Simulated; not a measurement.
# The germanene bilayer (AB) between two gates, part 2 of 3

How do the bands of the germanene bilayer (AB) follow a displacement field between two gates?

Plane-wave DFT, PBE-D3(BJ), built-in PAW.

So far. Step 2 (Relaxation): The lattice constant a goes from 4.060 to 4.007 Å.

## Step 3: Gated layer, displacement field 0, start network

The slab is cut off from its images along the normal. Two sheets of opposite charge stand for the gates, so the stack stays neutral in a displacement field; barriers ahead of the sheets keep electrons from leaking to them. The uncharged case sets the zero.

The cell differs from the one that the last finished run ended in (c 39.780 → 38.685 Å).

Contents of input.yaml:

```yaml
crystal:
  lattice:
    - [4.0074604463, 0.0, 0.0]
    - [-2.0037302232, 3.4705625512, 0.0]
    - [0.0, 0.0, 38.6845826615]
  atoms:
    - { symbol: Ge, position: [0.6666666667, 0.3333333333, 0.4446215732] }
    - { symbol: Ge, position: [0.3333333333, 0.6666666667, 0.4636558319] }
    - { symbol: Ge, position: [0.0, 0.0, 0.5363441681] }
    - { symbol: Ge, position: [0.6666666667, 0.3333333333, 0.5553784268] }
  periodic: [true, true, false]
  symmetry: { detect: true }
kpoints:
  mp_grid: { grid: [42, 42, 1] }
  band_path:
    path: [[0, 0, 0], [0.5, 0, 0], [0.33333333, 0.33333333, 0], [0, 0, 0]]
    npoints: 16
hamiltonian:
  xc: pbe
  dispersion: d3bj
scf:
  occupations: { method: fermi_dirac, width: 0.02585 }
  convergence: { dr2_threshold: 1.0e-10 }
output:
  forces: true
  eigenvalues: true
  dos: { projected: true, e_range: [-3, 3], de: 0.01 }
  write_potential: true
  write_density: true
  volumetric_format: npy
  elf: true
external_charges:
  - { charge: 0, barrier: 10, axis: 3, height: 24.985, sigma: 0.25 }
  - { charge: 0, barrier: 10, axis: 3, height: 13.7, sigma: 0.25 }
```

Launch:

```sh
$ dft run input.yaml --threads 4 --pin off --max-ram 16384MiB --backend cpu --events-out ev --progress --plain --runs-dir out
```

Numbers of over 12 decimals in the logs are rounded to 6 here.

Output:

```text
[...]
Crystal: 4 atoms, lattice volume = 538.031 Å³
Basis set: ecut = 420 eV, 10569 PW (Γ), exchange–correlation on 54×54×540 points (8 copies of the dense FFT grid, shifted against one another)
Bands: 34, of which v1, the nominal top of the filled ones, is band 28 counted from 1 (27 counted from 0)
Symmetry: 6 space group operations
k-points: 169 of 1764 (time reversal used)
[...]
SCF iter   1: F=—  HF=-17178.973347 eV  |F-HF|=—  |Δ(HF+E_count)|=         —  Δρ=1.59e-3  dr2=2.21e-2  ethr=1.77e-3  ⟨swp⟩=13.6  Hψ=36794  notcnv=0
[...]
SCF iter  11: F=-17178.964862 eV  HF=-17178.964862 eV  |F-HF|=2.62e-10  |Δ(HF+E_count)|=  3.17e-10  Δρ=3.91e-8  dr2=4.97e-12  ethr=1.00e-12  ⟨swp⟩=8.6  Hψ=32716  notcnv=0
SCF 1 converged in 11 iterations: F = -17178.964862 eV  dr2 = 4.97e-12
[...]
NSCF: frozen V_eff on 49 k-points
WARN: The output density's exchange-correlation potential varies sharply where the density is thin. Do not read a vacuum level from v_tot or v_xc, or from such a field of the output density. On a cell that repeats whose density bears no net charge and no dipole along the vacuum's axis use v_es (v_loc + v_h of the components); under efield.dipole_correction with no amplitude use v_es + v_field, which holds any externa [...]
SCF converged after 11 iterations
Free energy (F): -17178.964862 eV
[...]
Internal energy: -17178.964017 eV  (E = F + TS)
E sigma→0 (E₀):  -17178.964440 eV
Entropy (-TS):   -0.000845 eV (-0.211 meV/atom)
Fermi energy:    -4.481013 eV
[...]
--- Forces (eV/Å), atoms and charges each counted from 1 ---
  atom   1  Ge     0.00000000     0.00000000     0.01090096
  atom   2  Ge     0.00000000     0.00000000    -0.00594762
  atom   3  Ge     0.00000000     0.00000000     0.00595135
  atom   4  Ge     0.00000000     0.00000000    -0.01088913
  external charge   1     0.00000000     0.00000000     0.01438082
  external charge   2     0.00000000     0.00000000    -0.01439661
  max |Σ_I F_I| component, the external charges' with the atoms': 2.26e-7 eV/Å
--- Band table (eV; the first three rows and the last of 169) ---
  k-point 0: bands = [... 24 lower, -4.8103, -4.8103, -4.7715, -4.7715, -3.8530, -3.3981, -2.2647, -0.8794, ... 2 higher]
  k-point 1: bands = [... 24 lower, -4.9665, -4.8442, -4.8427, -4.7677, -3.7088, -3.3068, -2.2638, -0.9222, ... 2 higher]
  k-point 2: bands = [... 24 lower, -5.2815, -5.0289, -4.9124, -4.7816, -3.4148, -3.0843, -2.2611, -1.0238, ... 2 higher]
  k-point 168: bands = [... 24 lower, -8.2257, -8.2257, -5.1445, -4.5862, -4.5862, -3.9200, 0.3460, 0.3460, ... 2 higher]
```

The job ended after 2.1 min (4 threads of Arm Neoverse V1, shared host; peak memory 2.3 GiB; 8.2 min of CPU time).

Reading the cycles: dr2 is the Hartree energy of the density residual (eV), the measure of convergence; HF is the Harris–Foulkes estimate of the energy, which meets the free energy F at convergence.

Numbers from this step:

```yaml
energy_at_zero_smearing: -17178.9644 eV
potential_beyond_the_upper_barrier_and_gate_less_the_barrier_from_the_fermi_level: 4.481 eV
```

Running mean over a fixed 2.7 Å (it still follows the layers) of the planar mean; beyond a gate it holds the 10 eV model barrier. Table of electron's electrostatic potential energy less the Fermi level by z:

| z (Å) | electron's electrostatic potential energy less the Fermi level (eV) |
| --- | --- |
| 4 | 14.5 |
| 6 | 14.5 |
| 8 | 14.5 |
| 10 | 14.5 |
| 12 | 14.4 |
| 14 | 8.35 |
| 16 | 0.686 |
| 18 | -4.28 |
| 20 | -2.32 |
| 22 | -2.76 |
| 24 | 5.69 |
| 26 | 13.2 |
| 28 | 14.5 |
| 30 | 14.5 |
| 32 | 14.5 |
| 34 | 14.5 |

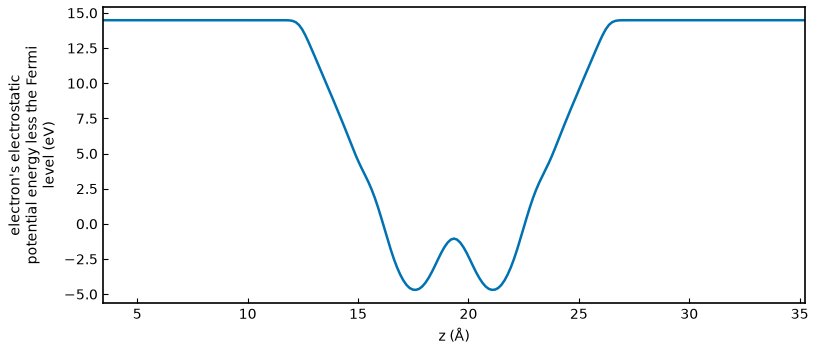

Electron's electrostatic potential energy less the Fermi level against z.

The density of states has structure finer than the step of the table below, so its rows give means over 0.25 eV, whole bins alone (the curve runs from -3 to 1.99 eV). Peaks (eV: height): -2.830: 4.80, -2.010: 3.80, -1.210: 7.86, -1.090: 3.99, -0.770: 4.56, 0.440: 3.65, 1.960: 3.32.

Density of states against energy, zero at the Fermi level; means over each step:

| energy (eV) | density of states (states/eV a cell) |
| --- | --- |
| -2.75 | 3.76 |
| -2.50 | 1.76 |
| -2.25 | 1.94 |
| -2.00 | 2.93 |
| -1.75 | 2.78 |
| -1.50 | 2.17 |
| -1.25 | 2.89 |
| -1.00 | 2.86 |
| -0.75 | 3.38 |
| -0.50 | 2.18 |
| -0.25 | 1.14 |
| 0.00 | 0.346 |
| 0.25 | 1.31 |
| 0.50 | 2.18 |
| 0.75 | 1.24 |
| 1.00 | 1.94 |
| 1.25 | 2.08 |
| 1.50 | 1.75 |
| 1.75 | 1.80 |

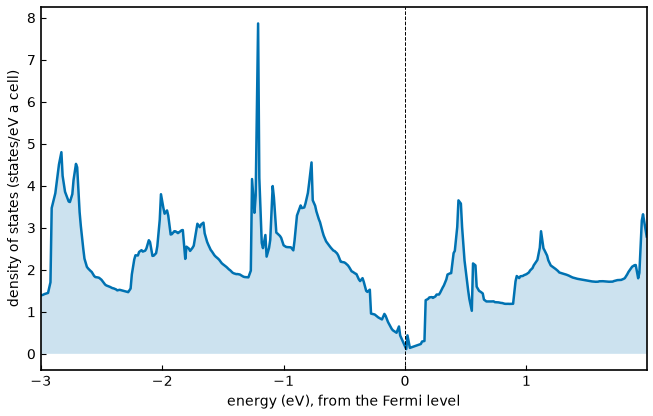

Density of states, plotted against energy.

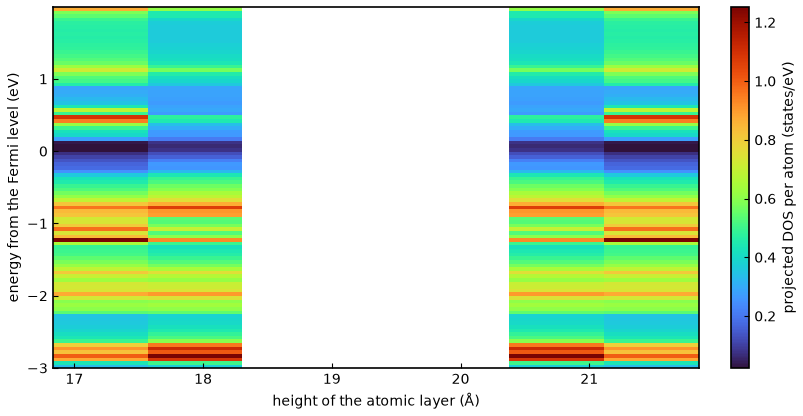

Projected DOS per atom over height of the atomic layer and energy from the Fermi level. Layers: Ge Ge Ge Ge from below.

The electronic bands at the labelled points (eV, zero at the Fermi level):

| point | band 25 | band 26 | band 27 | band 28 | band 29 | band 30 | band 31 | band 32 |
| --- | --- | --- | --- | --- | --- | --- | --- | --- |
| Γ | -0.33 | -0.33 | -0.29 | -0.29 | 0.63 | 1.08 | 2.22 | 3.60 |
| M | -2.10 | -1.88 | -1.66 | -0.91 | 0.16 | 0.90 | 1.94 | 2.63 |
| K | -3.74 | -3.74 | -0.66 | -0.11 | -0.11 | 0.56 | 4.83 | 4.83 |
| Γ | -0.33 | -0.33 | -0.29 | -0.29 | 0.63 | 1.08 | 2.22 | 3.60 |

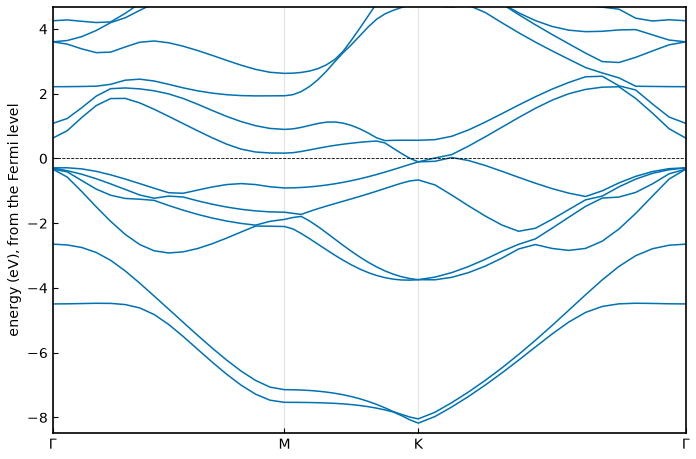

Electronic bands along the path.

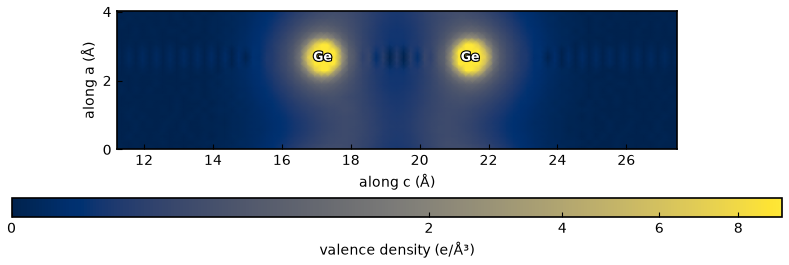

Valence density in the ca plane at fractional y = 0.333, with atoms of Ge within 0.2 Å of it. It is the smooth field of the valence electrons, not physical close to the nuclei. The colour scale is stretched toward low values. The far vacuum is left out of the map.

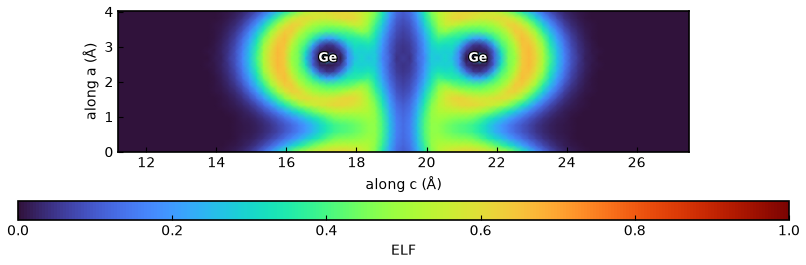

ELF in the ca plane at fractional y = 0.333, with atoms of Ge within 0.2 Å of it. It is the smooth field of the valence electrons, not physical close to the nuclei. The far vacuum is left out of the map.

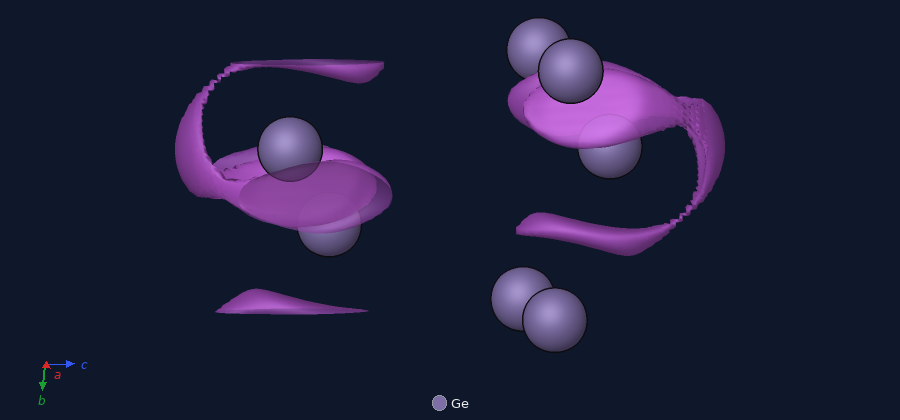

Surface of ELF = 0.65.

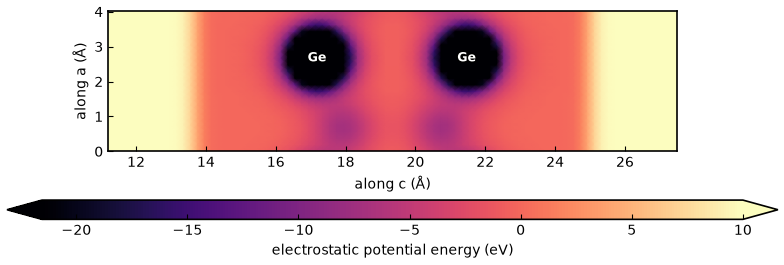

Electrostatic potential energy in the ca plane at fractional y = 0.333, with atoms of Ge within 0.2 Å of it. With pseudopotentials it is smooth inside the atoms' cores, unlike the true potential. The far vacuum is left out of the map.

There is no gap.

## Step 4: Gated layer, displacement field 0.905 V/nm

Edit input.yaml of step 3 so:

```diff
@@ -26,3 +26,2 @@
   eigenvalues: true
-  dos: { projected: true, e_range: [-3, 3], de: 0.01 }
   write_potential: true
@@ -30,5 +29,6 @@
   volumetric_format: npy
-  elf: true
 external_charges:
   - { charge: 0, barrier: 10, axis: 3, height: 24.985, sigma: 0.25 }
+  - { charge: -0.006954, axis: 3, height: 26.485, sigma: 0.5 }
   - { charge: 0, barrier: 10, axis: 3, height: 13.7, sigma: 0.25 }
+  - { charge: 0.006954, axis: 3, height: 12.2, sigma: 0.5 }
```

Output:

```text
[...]
Crystal: 4 atoms, lattice volume = 538.031 Å³
Basis set: ecut = 420 eV, 10569 PW (Γ), exchange–correlation on 54×54×540 points (8 copies of the dense FFT grid, shifted against one another)
Bands: 34, of which v1, the nominal top of the filled ones, is band 28 counted from 1 (27 counted from 0)
Symmetry: 6 space group operations
k-points: 169 of 1764 (time reversal used)
[...]
SCF iter  12: F=-17178.962687 eV  HF=-17178.962687 eV  |F-HF|=1.34e-9  |Δ(HF+E_count)|=   2.44e-9  Δρ=7.41e-8  dr2=4.07e-11  ethr=1.00e-12  ⟨swp⟩=21.5  Hψ=56253  notcnv=0
SCF 1 converged in 12 iterations: F = -17178.962687 eV  dr2 = 4.07e-11
[...]
SCF converged after 12 iterations
Free energy (F): -17178.962687 eV
[...]
Internal energy: -17178.961843 eV  (E = F + TS)
E sigma→0 (E₀):  -17178.962265 eV
Entropy (-TS):   -0.000843 eV (-0.211 meV/atom)
Fermi energy:    -4.481522 eV
[...]
--- Forces (eV/Å), atoms and charges each counted from 1 ---
  atom   1  Ge     0.00000000     0.00000000     0.00944250
  atom   2  Ge     0.00000000     0.00000000    -0.00385963
  atom   3  Ge     0.00000000    -0.00000000     0.00795986
  atom   4  Ge     0.00000000     0.00000000    -0.01185829
  external charge   1     0.00000000     0.00000000     0.01357246
  external charge   2     0.00000000     0.00000000    -0.00031492
  external charge   3     0.00000000     0.00000000    -0.01525702
  external charge   4     0.00000000     0.00000000     0.00031418
  max |Σ_I F_I| component, the external charges' with the atoms': 8.56e-7 eV/Å
--- Band table (eV; the first three rows and the last of 169) ---
  k-point 0: bands = [... 24 lower, -4.8119, -4.8119, -4.7711, -4.7711, -3.8538, -3.3988, -2.2658, -0.8800, ... 2 higher]
  k-point 1: bands = [... 24 lower, -4.9674, -4.8445, -4.8438, -4.7678, -3.7096, -3.3075, -2.2649, -0.9228, ... 2 higher]
  k-point 2: bands = [... 24 lower, -5.2823, -5.0293, -4.9133, -4.7819, -3.4156, -3.0850, -2.2622, -1.0244, ... 2 higher]
  k-point 168: bands = [... 24 lower, -8.2327, -8.2200, -5.1452, -4.5945, -4.5792, -3.9204, 0.3289, 0.3611, ... 2 higher]
```

The job ended after 2.1 min (4 threads; peak memory 2.3 GiB).

Numbers from this step:

| Quantity | Value |
| --- | --- |
| energy at zero smearing | -17178.9623 eV |
| potential beyond the upper barrier and gate, less the barrier, from the Fermi level | 4.820 eV |

Electronic bands along the path, in eV, zero at the Fermi level:

| point | band 25 | band 26 | band 27 | band 28 | band 29 | band 30 | band 31 | band 32 |
| --- | --- | --- | --- | --- | --- | --- | --- | --- |
| Γ | -0.33 | -0.33 | -0.29 | -0.29 | 0.63 | 1.08 | 2.22 | 3.60 |
| M | -2.10 | -1.88 | -1.66 | -0.91 | 0.16 | 0.90 | 1.94 | 2.63 |
| K | -3.75 | -3.74 | -0.66 | -0.11 | -0.10 | 0.56 | 4.81 | 4.84 |
| Γ | -0.33 | -0.33 | -0.29 | -0.29 | 0.63 | 1.08 | 2.22 | 3.60 |

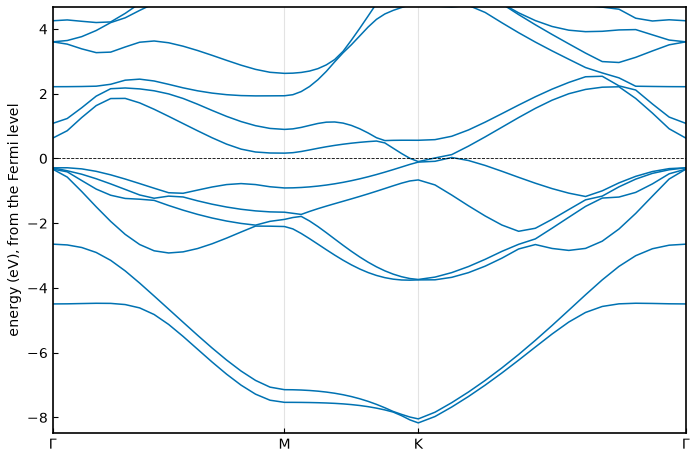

Electronic bands along the path.

There is no gap.

Of the bands kept, 2 cross the Fermi level on this path.

## Step 5: Gated layer, displacement field 1.81 V/nm

Edit input.yaml of step 4 so:

```diff
@@ -31,4 +31,4 @@
   - { charge: 0, barrier: 10, axis: 3, height: 24.985, sigma: 0.25 }
-  - { charge: -0.006954, axis: 3, height: 26.485, sigma: 0.5 }
+  - { charge: -0.013908, axis: 3, height: 26.485, sigma: 0.5 }
   - { charge: 0, barrier: 10, axis: 3, height: 13.7, sigma: 0.25 }
-  - { charge: 0.006954, axis: 3, height: 12.2, sigma: 0.5 }
+  - { charge: 0.013908, axis: 3, height: 12.2, sigma: 0.5 }
```

Output:

```text
[...]
Crystal: 4 atoms, lattice volume = 538.031 Å³
Basis set: ecut = 420 eV, 10569 PW (Γ), exchange–correlation on 54×54×540 points (8 copies of the dense FFT grid, shifted against one another)
Bands: 34, of which v1, the nominal top of the filled ones, is band 28 counted from 1 (27 counted from 0)
Symmetry: 6 space group operations
k-points: 169 of 1764 (time reversal used)
[...]
--- Band table (eV; the first three rows and the last of 169) ---
  k-point 0: bands = [... 24 lower, -4.8164, -4.8164, -4.7702, -4.7702, -3.8560, -3.4008, -2.2690, -0.8821, ... 2 higher]
  k-point 1: bands = [... 24 lower, -4.9703, -4.8472, -4.8453, -4.7681, -3.7119, -3.3095, -2.2681, -0.9248, ... 2 higher]
  k-point 2: bands = [... 24 lower, -5.2847, -5.0307, -4.9161, -4.7829, -3.4180, -3.0870, -2.2652, -1.0263, ... 2 higher]
  k-point 168: bands = [... 24 lower, -8.2409, -8.2154, -5.1475, -4.6039, -4.5734, -3.9217, 0.3100, 0.3743, ... 2 higher]
[key lines of the parts left out:]
SCF converged after 12 iterations
Free energy (F): -17178.956161 eV
Fermi energy:    -4.483010 eV
```

Wall time 2.1 min (4 threads); peak memory 2.3 GiB.

There is no gap.

## Step 6: Gated layer, displacement field 2.71 V/nm

Edit input.yaml of step 5 so:

```diff
@@ -31,4 +31,4 @@
   - { charge: 0, barrier: 10, axis: 3, height: 24.985, sigma: 0.25 }
-  - { charge: -0.013908, axis: 3, height: 26.485, sigma: 0.5 }
+  - { charge: -0.020862, axis: 3, height: 26.485, sigma: 0.5 }
   - { charge: 0, barrier: 10, axis: 3, height: 13.7, sigma: 0.25 }
-  - { charge: 0.013908, axis: 3, height: 12.2, sigma: 0.5 }
+  - { charge: 0.020862, axis: 3, height: 12.2, sigma: 0.5 }
```

Output:

```text
[...]
Crystal: 4 atoms, lattice volume = 538.031 Å³
Basis set: ecut = 420 eV, 10569 PW (Γ), exchange–correlation on 54×54×540 points (8 copies of the dense FFT grid, shifted against one another)
Bands: 34, of which v1, the nominal top of the filled ones, is band 28 counted from 1 (27 counted from 0)
Symmetry: 6 space group operations
k-points: 169 of 1764 (time reversal used)
[...]
--- Band table (eV; the first three rows and the last of 169) ---
  k-point 0: bands = [... 24 lower, -4.8233, -4.8233, -4.7694, -4.7694, -3.8599, -3.4042, -2.2744, -0.8854, ... 2 higher]
  k-point 1: bands = [... 24 lower, -4.9750, -4.8526, -4.8468, -4.7688, -3.7158, -3.3129, -2.2733, -0.9281, ... 2 higher]
  k-point 2: bands = [... 24 lower, -5.2887, -5.0328, -4.9205, -4.7844, -3.4219, -3.0904, -2.2703, -1.0295, ... 2 higher]
  k-point 168: bands = [... 24 lower, -8.2503, -8.2120, -5.1512, -4.6145, -4.5689, -3.9239, 0.2893, 0.3856, ... 2 higher]
[key lines of the parts left out:]
SCF converged after 12 iterations
Free energy (F): -17178.945286 eV
Fermi energy:    -4.485479 eV
```

Run time: 2.1 min. Hardware: 4 threads; peak memory 2.3 GiB; 8.3 min of CPU time.

There is no gap.

## Step 7: Gated layer, displacement field 3.62 V/nm

Edit input.yaml of step 6 so:

```diff
@@ -26,2 +26,3 @@
   eigenvalues: true
+  dos: { projected: true, e_range: [-3, 3], de: 0.01 }
   write_potential: true
@@ -29,6 +30,7 @@
   volumetric_format: npy
+  elf: true
 external_charges:
   - { charge: 0, barrier: 10, axis: 3, height: 24.985, sigma: 0.25 }
-  - { charge: -0.020862, axis: 3, height: 26.485, sigma: 0.5 }
+  - { charge: -0.027816, axis: 3, height: 26.485, sigma: 0.5 }
   - { charge: 0, barrier: 10, axis: 3, height: 13.7, sigma: 0.25 }
-  - { charge: 0.020862, axis: 3, height: 12.2, sigma: 0.5 }
+  - { charge: 0.027816, axis: 3, height: 12.2, sigma: 0.5 }
```

Output:

```text
[...]
Crystal: 4 atoms, lattice volume = 538.031 Å³
Basis set: ecut = 420 eV, 10569 PW (Γ), exchange–correlation on 54×54×540 points (8 copies of the dense FFT grid, shifted against one another)
Bands: 34, of which v1, the nominal top of the filled ones, is band 28 counted from 1 (27 counted from 0)
Symmetry: 6 space group operations
k-points: 169 of 1764 (time reversal used)
[...]
--- Band table (eV; the first three rows and the last of 169) ---
  k-point 0: bands = [... 24 lower, -4.8322, -4.8322, -4.7690, -4.7690, -3.8652, -3.4090, -2.2819, -0.8901, ... 2 higher]
  k-point 1: bands = [... 24 lower, -4.9815, -4.8600, -4.8488, -4.7699, -3.7212, -3.3176, -2.2807, -0.9327, ... 2 higher]
  k-point 2: bands = [... 24 lower, -5.2942, -5.0359, -4.9268, -4.7867, -3.4275, -3.0952, -2.2773, -1.0339, ... 2 higher]
  k-point 168: bands = [... 24 lower, -8.2609, -8.2099, -5.1564, -4.6264, -4.5655, -3.9269, 0.2668, 0.3950, ... 2 higher]
[key lines of the parts left out:]
SCF converged after 12 iterations
Free energy (F): -17178.930064 eV
Fermi energy:    -4.488940 eV
```

Run time: 2.2 min. Hardware: 4 threads; peak memory 2.3 GiB; 8.7 min of CPU time.

There is no gap.

(Part 2 of 3 ends here.)

[Logs are printed without paths, hosts, clocks, repeated set-up lines and the standing remarks that a program may print on its own settings, such as how far it seeks lower states.]

[Hosts, paths, dates, database ids (printed as entryN), source tags and the programs' standing remarks are cut or masked in the printed files.]

[Maps of the electrostatic potential energy from the program leave out the sawtooth potential of an applied field or a dipole correction, so their vacuum need not be flat; planar profiles and work functions include it.]
